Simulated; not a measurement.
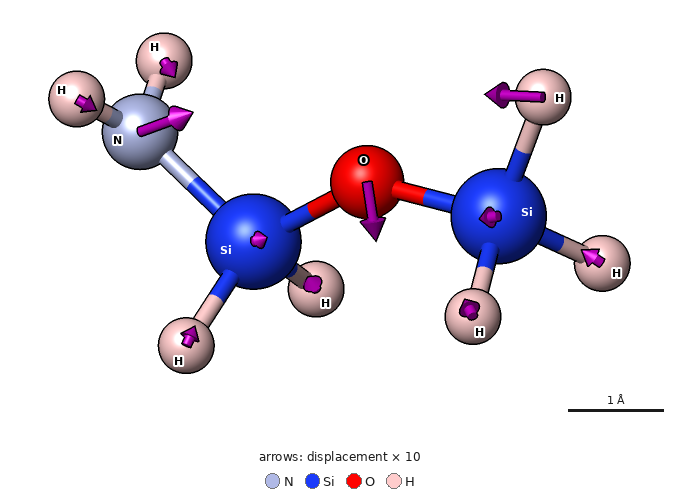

This is a relaxation of Si$_{2}$NH$_{7}$O. The starting structure is drawn; purple arrows show the displacements, 10 times their true length. The two geometries are superimposed by the best rigid fit.

Style: ball-and-stick. Shown at a tilt.

The start comes from PBE-D4/def2-SVP.

Computed with RKS PBE0-D4/def2-TZVP. (force threshold 0.005 eV/Å; at most 150 steps)

> Describe the change and its energy.

The N atom moves most after the best rigid fit: 0.076 Å. By element the largest moves are N 0.076 Å, H 0.075 Å, O 0.066 Å, Si 0.027 Å. Among the contacts that change: O–Si 1.684 → 1.640 Å, O–Si 1.669 → 1.630 Å, N–Si 1.727 → 1.701 Å, H–Si 1.507 → 1.487 Å. Bond angles that change, for instance: Si–O–Si 144.8° → 148.8°. After 5 accepted moves (6 points after the start) the energy has fallen by 8.49 kJ/mol. The largest force component goes from 0.67 to 0.003 eV/Å. The line search rejected the trial step at point 4 of the run, counted from 0.

The PBE0-D4/def2-TZVP relaxation behind this (11 atoms in its input) needed 15 s on 4 threads (processor not recorded). The program was a development build.
